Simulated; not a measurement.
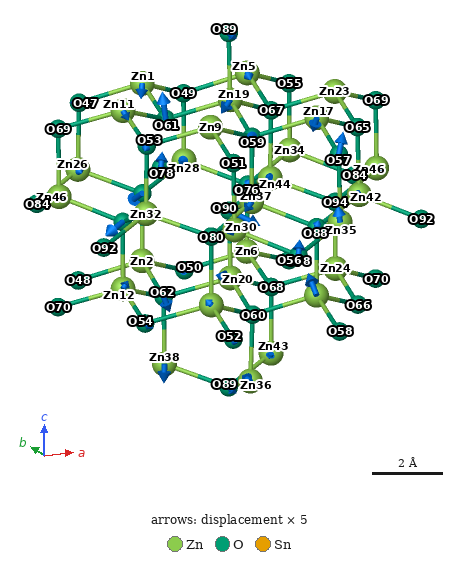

A relaxation of a defect cell of composition Zn₄₆O₄₈Sn (cell charge +1). The starting structure is drawn; blue arrows show the displacements, 5 times their true length.

Style: ball-and-stick. Shown: the atoms within 5.8 Å of the atom that moves most (axes of the cell of the calculation (origin shifted)), slightly off an axis.

These are results of DFT, PBEsol, PAW, plane waves, not measurements. Set-up: plane-wave cutoff 420 eV; k-point mesh 1 × 1 × 1; mesh shifted by (0.25, 0.25, 0.25); collinear spin; atoms relaxed in a fixed cell; force threshold 0.03 eV/Å; at most 80 steps.

> Describe the change and its energy.

The energy falls by 2.270 eV per cell of the calculation in 4 geometry steps. The largest force component goes from 1.6 to 0.021 eV/Å. The largest move is that of an O atom, 0.20 Å roughly along [2 −1 −1]. By element the largest moves are O 0.20 Å, Zn 0.16 Å, Sn 0.04 Å. The lattice vectors keep their values. Among the contacts that change: O–Zn 1.979 → 2.089 Å, O–Zn 1.980 → 1.877 Å, O–Zn 1.961 → 1.875 Å, O–Zn 1.900 → 1.984 Å. Among the angles between lasting bonds that change: O–Zn–O 107.3° → 119.4°, O–Zn–O 108.3° → 118.4°, O–Zn–O 112.3° → 119.8°. Cost: 7.9 s on 1 × NVIDIA GB200 with 8 threads of Arm Neoverse-V2, peak memory 2.1 GiB.

Limits of the set-up: the cell is charged, on a uniform background, and energies carry no finite-size correction.
